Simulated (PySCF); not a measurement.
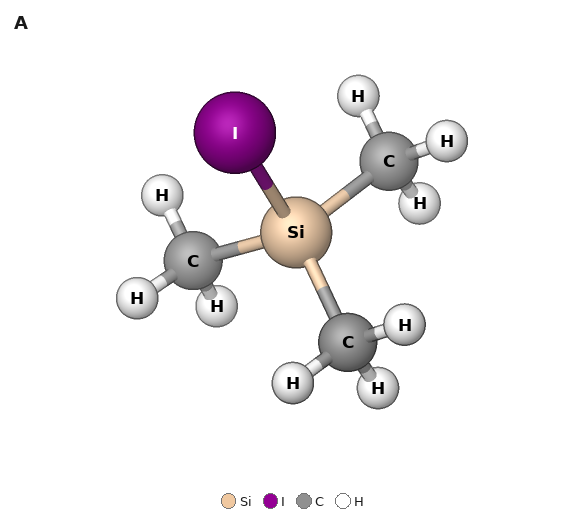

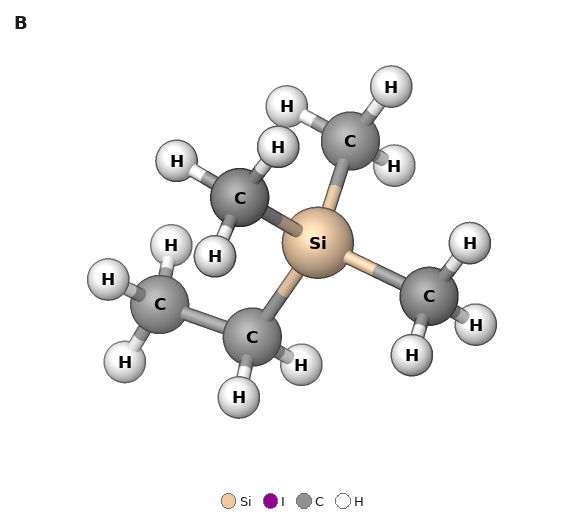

Two related species, optimised with PBE0-D3(BJ)/def2-SVP; properties computed with PySCF 2.14.0. Both: charge 0, singlet.

Question: Identify both.

Answer: A is SiIMe3 (C[Si](C)(C)I), B is SiEtMe3 (CC[Si](C)(C)C).

Compare them. With CAM-B3LYP/def2-SVPD, core potentials on I: dipole moment (D), HOMO–LUMO gap (eV), HOMO energy (Kohn–Sham orbital) (eV), lowest vertical singlet excitation (eV), mean static polarisability (bohr³). With PBE0-D3(BJ)/def2-SVP: mean Si–C length (Å).

```csv
quantity,A,B
dipole moment (D),2.66,0.08
HOMO–LUMO gap (eV),9.28,10.35
HOMO energy (Kohn–Sham orbital) (eV),−8.48,−9.21
lowest vertical singlet excitation (eV),5.95,7.57
mean static polarisability (bohr³),98.9,88.1
mean Si–C length (Å),1.872,1.887
```

Each is one conformer, and no frequency run is at hand to confirm it as a minimum.

Wall time of the runs with 14 to 20 atoms in the input: TDDFT CAM-B3LYP/def2-SVPD (2 runs), 2.7 to 3.3 min each; PBE0-D3(BJ)/def2-SVP geometry optimisation (2 runs), 3.3 to 3.6 min each. They ran on one thread of Intel Xeon at 2.5 GHz. Each time covers all that its run computed. The hosts were shared with other jobs.
